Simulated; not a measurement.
**C$_{2}$H$_{10}$AlNSi (SMILES [CH3][Al]([NH2])[CH2][SiH3]): density, localisation and related maps**

```xyz
15

C    -2.1582    0.3602   -0.7873
Al   -0.3807   -0.4845   -0.6329
N     0.3862   -1.1856   -2.0951
C     0.6113   -0.5974    1.0788
Si    1.4568    0.9915    1.6694
H    -2.9131   -0.1757   -0.1713
H    -2.5387    0.3825   -1.8296
H    -2.1402    1.4075   -0.4155
H    -0.0206   -1.1700   -3.0349
H     1.2953   -1.6557   -2.1290
H     1.3845   -1.3944    1.0112
H    -0.1012   -0.9096    1.8756
H     0.4558    2.1050    1.8215
H     2.1518    0.8283    2.9952
H     2.4890    1.4473    0.6733
```

Theory: RKS BLYP/def2-SVP.

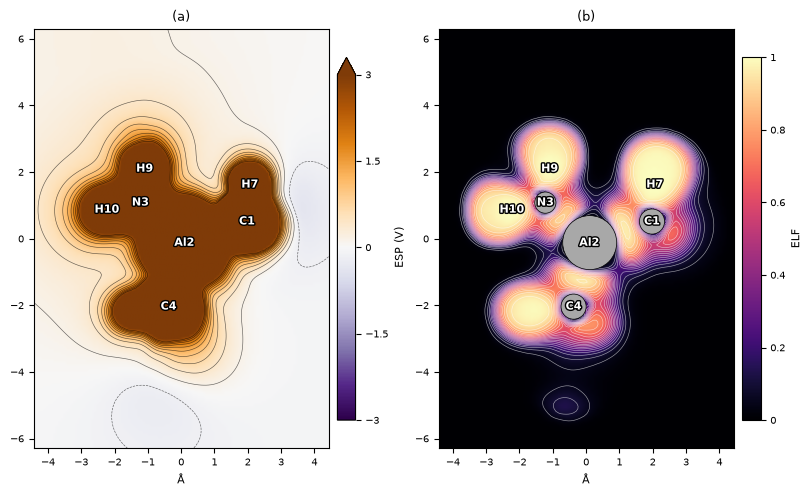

Figure 1. (a) molecular electrostatic potential; (b) ELF on the plane of atoms C1, Al2 and N3. Grey discs cover the atomic cores in the ELF map.

Question: Read the bonding off the picture.

Answer:
- Atoms in the plane: C, Al, N and H.
- Al–N (1.79 Å): the ELF peaks at about 0.90 in the valence shell of N, 0.7 Å from its nucleus, and is about 0.60 at the midpoint.
- C–Al (1.97 Å): the ELF peaks at about 0.95 between the atoms (a shared but strongly polarised pair).
- N–H (1.02 Å): the ELF climbs to about 1 towards the hydrogen, as it does in any bond to H (an ordinary covalent bond to hydrogen).
- C–H (1.11 Å): the ELF climbs to about 1 towards the hydrogen: a covalent bond by its length.
- In this plane, outside the dense part of the molecule, the potential is most negative (−0.4 V) near C1.

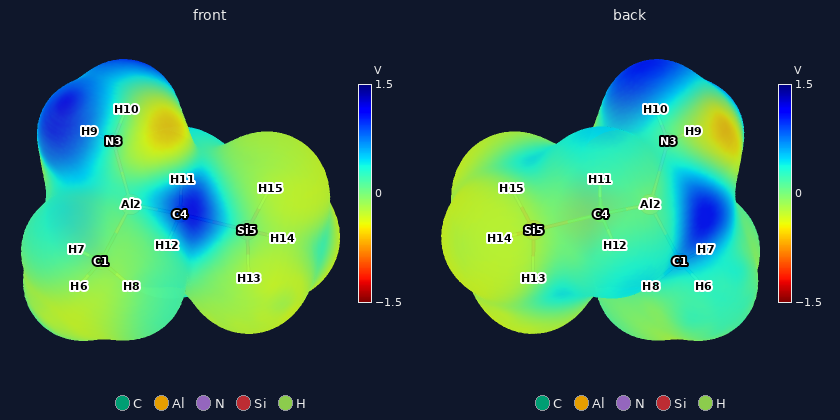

Figure 2. The molecular electrostatic potential painted on the density surface at 0.001 e/bohr³, seen from the front and from behind; the colour scale runs from red (negative) to blue (positive).

Question: Which sites attract a positive test charge, and which a negative one?

Answer: A positive charge is drawn to the negative regions and a negative charge to the positive ones. The most negative region (about −0.6 V) lies over N3, the most positive (about +1.1 V) over Al2 and H9.

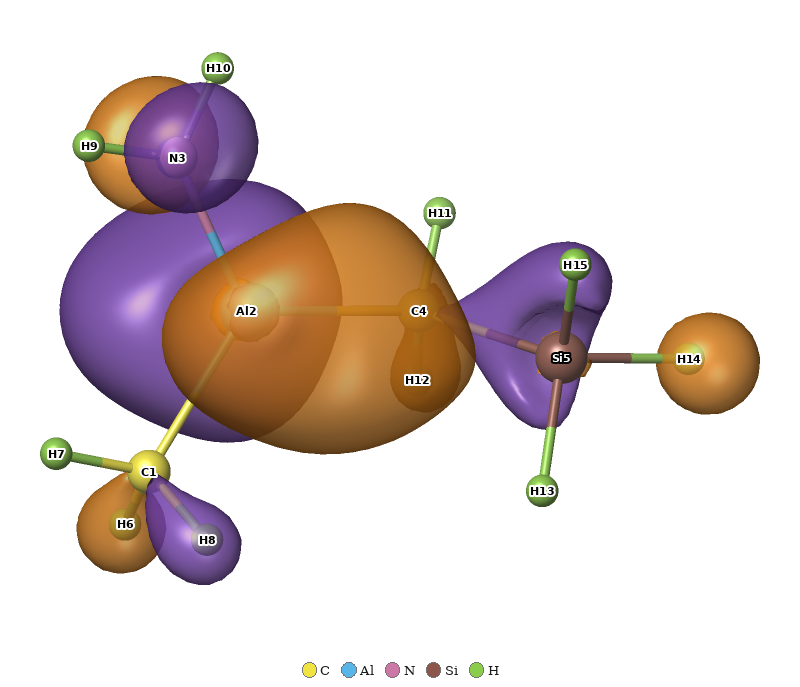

Figure 3. The LUMO at ±0.1 Å⁻³ᐟ² (orange and purple are the two phases), seen across its widest extent.

Question: What is the character of this orbital?

Answer: By Hirshfeld shares it lies mainly on Al2 (about 55 %), N3 (about 10 %), Si5 (about 10 %) and C4 (about 5 %). Its energy is −0.46 eV.

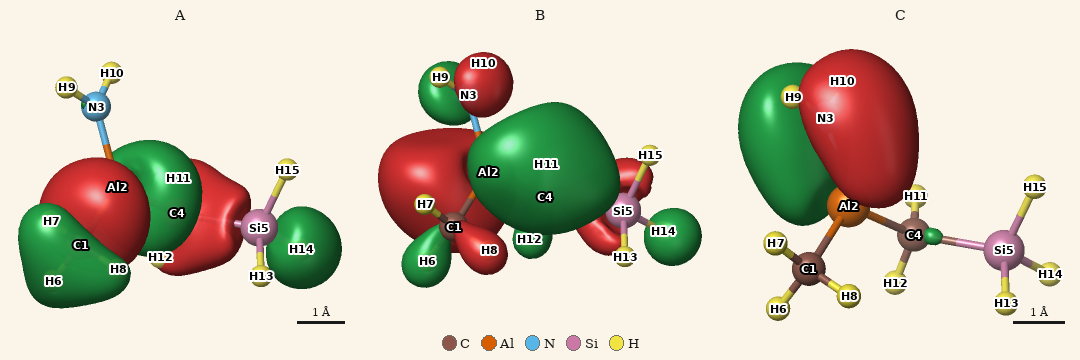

Figure 4. Three frontier orbitals at ±0.08 Å⁻³ᐟ² (green and red are the two phases), in no order.

Question: Which picture is the HOMO−1, the HOMO and the LUMO?

Answer: A is the HOMO−1 (−6.15 eV). Its weight (Hirshfeld) is mainly on C4 (about 30 %), C1 (about 25 %) and Al2 (about 20 %). C is the HOMO (−5.55 eV). Its weight (Hirshfeld) is mainly on N3 (about 75 %); largely a lone pair of N3. B is the LUMO (−0.46 eV). It lies mainly on Al2 (about 55 %), N3 (about 10 %), Si5 (about 10 %) and C4 (about 5 %).

Question: What is the HOMO–LUMO gap?

Answer: 5.09 eV between the orbital energies.

Timing: the BLYP/def2-SVP relaxation behind this (15 atoms in its input) took 42 s (wall time) on 2 threads of Intel Xeon Platinum 8581C (Emerald Rapids), with a peak memory of 0.2 GiB. Launch command: `dft run input.yaml --threads 2 --pin off --max-ram 3072MiB --backend cpu --events-out ev --progress --plain --runs-dir out`. The host was shared, so the time is rough. The program was a development build.
